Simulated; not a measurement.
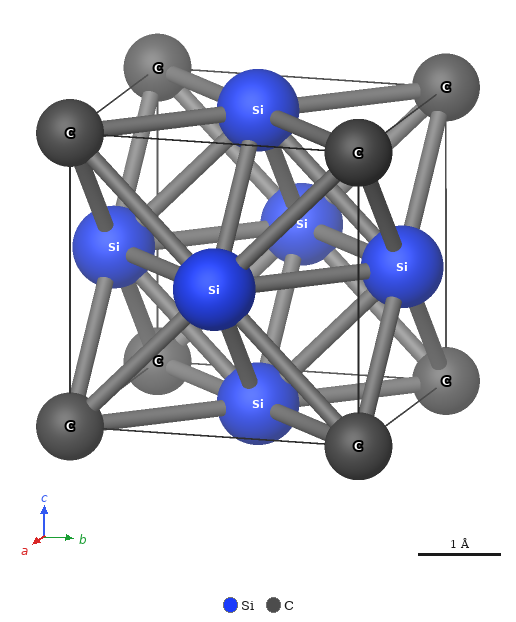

*The structure as given in the input (ball-and-stick view of the cell of the calculation, seen slightly off an axis).*

Near neighbours in the crystal (not all of them lie inside the picture): Si has 4 C at 2.62 Å and 8 Si at 2.62 Å; C has 12 Si at 2.62 Å.

Single-point calculation, with input and output: Si₃C

Si₃C (Pm-3m, 4 atoms in the cell), computed with DFT PBE, scalar-relativistic, plane waves, PAW, no spin polarisation.

The structure was made by swapping elements on the sites of another compound; it need not be a known phase. It belongs to a series of runs on one base structure; here: Cu3Au (L1_2) type (Pm-3m, No. 221).

**Input**
```yaml
crystal:
  lattice:
    - [3.7098142482, 0.0, 0.0]
    - [0.0, 3.7098142482, 0.0]
    - [0.0, 0.0, 3.7098142482]
  atoms:
    - { symbol: Si, position: [0.0, 0.5, 0.5] }
    - { symbol: Si, position: [0.5, 0.0, 0.5] }
    - { symbol: Si, position: [0.5, 0.5, 0.0] }
    - { symbol: C, position: [0.0, 0.0, 0.0] }
basis:
  ecutwfc: 420
kpoints:
  mp_grid: { grid: [6, 6, 6] }
hamiltonian:
  xc: pbe
scf:
  occupations: { method: gaussian, width: 0.1 }
  lower_state_search: "off"
output:
  forces: true
  stress: true
  eigenvalues: true
```

Machine: 1 thread of Intel Xeon (Sapphire Rapids), 176 GiB of memory available, shared host.

Command:
```bash
dft run input.yaml --threads 1 --pin off --max-ram 2560MiB --backend cpu --events-out ev --progress --plain --runs-dir out
```

**Log**
```
Engine: dft, x86_64-unknown-linux-gnu
Pseudopotentials: kind: paw
Pseudopotential: Si, paw, valence charge 4, recommended cutoff 420 eV (normal), Si.paw
Pseudopotential: C, paw, valence charge 4, recommended cutoff 420 eV (normal), C.paw
Functional definition: PBE
  parameter kappa = 0.804
  parameter beta = 0.06672455060314922
  exchange = pbe_x(kappa = kappa, mu = beta*pi^2/3)
  correlation = pbe_c(beta = beta)
Crystal: 4 atoms, lattice volume = 51.057 Å³
Basis set: ecut = 420 eV, 1021 PW (Γ), exchange–correlation on 50×50×50 points (8 copies of the dense FFT grid, shifted against one another)
Bands: 12, of which v1, the nominal top of the filled ones, is band 8 counted from 1 (7 counted from 0)
Symmetry: 48 space group operations
Space group: Pm-3m (ITA 221), of the structure as read, at distance tolerance 3.7e-5 Å
k-points: 20 of 216
Non-local potential: Si, projectors of the file, l = 0: 2, l = 1: 2, l = 2: 2
Non-local potential: C, projectors of the file, l = 0: 2, l = 1: 2, l = 2: 1
PAW form: soft (Blöchl's): semilocal exchange-correlation on the pseudo side does not see the compensation charge
PAW one-centre angular grid: Si, 110 points (default); XC on 64 Gauss nodes
PAW one-centre angular grid: C, 110 points (default); XC on 64 Gauss nodes
Initial density: superposition of atomic densities (neutral atoms: chi_scale 0, normalization atom), corrected by the library's trained network
Initial wavefunctions: pseudopotential atomic-orbital guess
Functional: x = pbe(κ = 0.804, μ = 0.2195149727645171), c = pbe(β = 0.06672455060314922)
SCF iter   1: F=—  HF=-2152.671096 eV  |F-HF|=—  |Δ(HF+E_count)|=         —  Δρ=2.93e-3  dr2=5.00e-3  ethr=1.77e-3  ⟨swp⟩=5.5  Hψ=1530  notcnv=0
preconditioner: auto → none  [metal: Δε(μ)=0.080 eV  Ē_g=8.158 eV  σ=0.100 eV  W_gap=0.42  n_scr=6 (ndim 8)  ℏωp=20.8 eV  f_vac=0.000  D(μ)=1.54/eV (n_scr^D=6)  sad-step TF]
SCF iter   2: F=—  HF=-2152.671051 eV  |F-HF|=—  |Δ(HF+E_count)|=   4.51e-5  Δρ=1.86e-3  dr2=2.28e-3  ethr=3.12e-5  ⟨swp⟩=1.1  Hψ=401  notcnv=0
SCF iter   3: F=—  HF=-2152.670803 eV  |F-HF|=—  |Δ(HF+E_count)|=   2.48e-4  Δρ=1.67e-4  dr2=1.76e-5  ethr=1.42e-5  ⟨swp⟩=1.9  Hψ=298  notcnv=0
SCF iter   4: F=—  HF=-2152.670822 eV  |F-HF|=—  |Δ(HF+E_count)|=   1.84e-5  Δρ=6.50e-5  dr2=7.09e-7  ethr=1.10e-7  ⟨swp⟩=2.1  Hψ=380  notcnv=0
iter 5 did not close the SCF: its close was put off for the readings that it lacked (scf_convergence_deferred on its scf_iter line)
SCF iter   5: F=-2152.670823 eV  HF=-2152.670823 eV  |F-HF|=2.53e-8  |Δ(HF+E_count)|=   1.22e-6  Δρ=8.77e-6  dr2=4.61e-8  ethr=4.43e-9  ⟨swp⟩=2.1  Hψ=399  notcnv=0
SCF iter   6: F=-2152.670823 eV  HF=-2152.670823 eV  |F-HF|=3.71e-10  |Δ(HF+E_count)|=   1.36e-8  Δρ=9.33e-7  dr2=6.17e-10  ethr=2.88e-10  ⟨swp⟩=2.4  Hψ=926  notcnv=0
SCF 1 converged in 6 iterations: F = -2152.670823 eV  dr2 = 6.17e-10
  greatest PAW one-centre occupation: 0.732 electrons in one spin orbital (limit 2), on the C atom at site 3 (counted from 0), in its partial waves of l = 0
SCF converged after 6 iterations
Free energy (F): -2152.670823 eV
Harris-Foulkes:  -2152.670823 eV  (|F-HF|=3.71e-10)
Internal energy: -2152.663151 eV  (E = F + TS)
E sigma→0 (E₀):  -2152.666987 eV
Entropy (-TS):   -0.007672 eV (-1.918 meV/atom)
Fermi energy:    10.592466 eV
--- Per-component energies (eV) ---
  E_band       = 72.690453
  E_kinetic    = 200.871323
  E_local      = -59.130409  (includes V_loc(G=0)·N_el)
  E_nonlocal   = 104.429959
  E_hartree    = 18.303344
  E_xc         = -214.090101
  E_vxc        = -200.295833  (∫ρ·V_xc dr)
  E_paw        = -1633.570682  (= ΣΔE_a)
  E_vpaw       = -9.791424  (= ΣTr[D̂ρ^β])
  E_aug_tail   = 0.000023  (compensation charges beyond the density's cutoff)
  E_ewald      = -569.476607
  E_smearing   = -0.007672  (= −TS)
  E_closure    = -0.000000  (closes the sum)
  Σ components = -2152.670823   (vs F -2152.670823, Δ=0.00e0)
--- Forces (eV/Å), atoms counted from 1 ---
  atom   1  Si     0.00000000     0.00000000     0.00000000
  atom   2  Si    -0.00000000     0.00000000     0.00000000
  atom   3  Si    -0.00000000    -0.00000000    -0.00000000
  atom   4  C      0.00000000     0.00000000    -0.00000000
  max |Σ_I F_I| component: 8.83e-31 eV/Å
--- Stress (GPa, compression-positive) ---
       -1.992795      -0.000000       0.000000
        0.000000      -1.992795       0.000000
        0.000000       0.000000      -1.992795
  P = ⅓ Tr σ = -1.9928 GPa (-19.928 kbar)
--- Band table (eV; the first three rows and the last of 20) ---
  k-point 0: bands = ["-4.5918", "3.3439", "5.1178", "5.1178", "5.1178", "6.9231", "6.9231", "12.0314", "12.0314", "12.0314", "14.8744", "14.8744"]
  k-point 1: bands = ["-4.3113", "2.0280", "4.7201", "5.3824", "5.3824", "7.1940", "9.2341", "10.8848", "11.1753", "11.1753", "13.5173", "13.9991"]
  k-point 2: bands = ["-3.4763", "-0.1873", "5.1175", "6.1677", "6.1677", "7.9765", "9.2595", "9.2738", "9.2738", "11.4465", "12.6177", "14.1254"]
  k-point 19: bands = ["0.5798", "2.9237", "3.1929", "3.1929", "3.1929", "3.6682", "3.6682", "3.6682", "14.9932", "14.9932", "14.9932", "20.4023"]
```

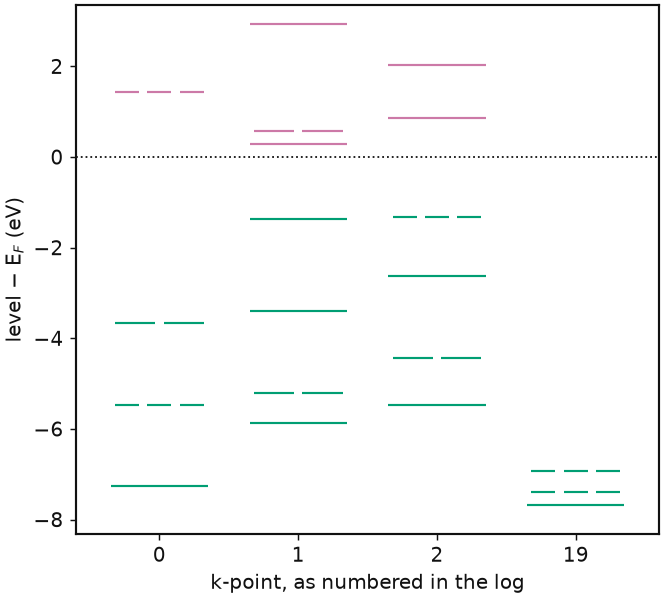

*Kohn–Sham levels near the Fermi level (dotted) at the few k-points that the log prints; levels within 0.02 eV of each other stand side by side.*

The system is metallic on the full mesh.

**Summary**

```tsv
quantity	value
outcome	converged
space group (tolerance 0.01 Å)	Pm-3m (221)
electrons treated	16
free energy	−2152.6708 eV
Fermi energy	10.592 eV
gap on the k-point mesh	none (metallic)
pressure	−1.99 GPa
largest force (length of the vector)	under 0.001 eV/Å
wall time	0.99 s
peak memory	0.32 GiB
```
